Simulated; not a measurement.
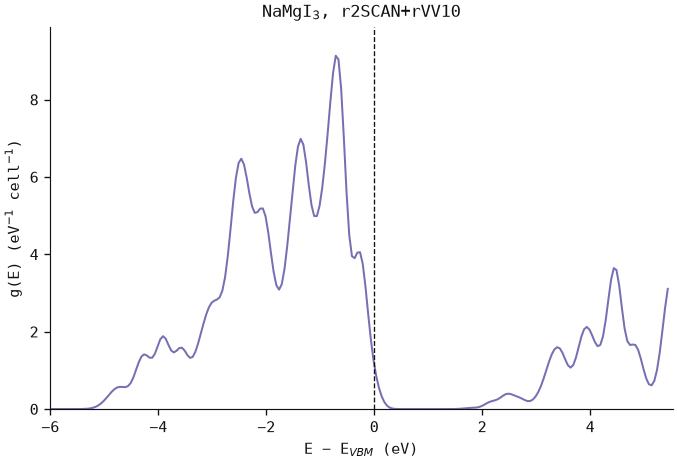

Density of states. Energies are counted from the top of the valence band. The curve is built from the levels of the k mesh with Gaussians 0.3 eV wide, which also blur the band edges.

The input:

```
crystal:
  lattice:
    - [5.74494875, 0.0, 0.0]
    - [0.0, 5.74494875, 0.0]
    - [0.0, 0.0, 5.74494875]
  atoms:
    - { symbol: Na, position: [0.0, 0.0, 0.0] }
    - { symbol: Mg, position: [0.5, 0.5, 0.5] }
    - { symbol: I, position: [0.5, 0.5, 0.0] }
    - { symbol: I, position: [0.5, 0.0, 0.5] }
    - { symbol: I, position: [0.0, 0.5, 0.5] }
kpoints:
  mp_grid: { grid: [6, 6, 6] }
  band_path:
    path: [[0.0, 0.0, 0.0], [0.0, 0.5, 0.0], [0.5, 0.5, 0.0], [0.5, 0.5, 0.5]]
    npoints: 1
hamiltonian:
  xc: r2scan
  dispersion: rvv10
scf:
  occupations: { method: fermi_dirac, width: 0.03 }
  n_extra_bands: 5
output:
  forces: true
  stress: true
  eigenvalues: true
```

Run as:
```bash
dft run input.yaml --threads 2 --pin off --max-ram 2211MiB --backend cpu --events-out ev --progress --plain --runs-dir out
```

Is there a gap at the Fermi level, and how wide?

There is a gap; over the k points computed it is 1.79 eV (indirect; the smallest direct gap is 2.39 eV).

How wide is the upper valence band?

The upper group of valence states starts about 5.1 eV under the valence-band top, with a gap beneath it; it holds about 18 electrons a cell.

Where is the tallest peak of the filled states in the window?

Within the window shown, the tallest peak of the filled states lies 0.7 eV under the valence-band top, at about 9.1 states per eV and cell.

Spin-orbit coupling is left out, which matters for I.

Run time: a run of the r2SCAN+rVV10 single point behind this (5 atoms in its input) took 15 s (wall time) on 2 threads of Arm Neoverse V2. The host was shared with other jobs. The program was a development build.
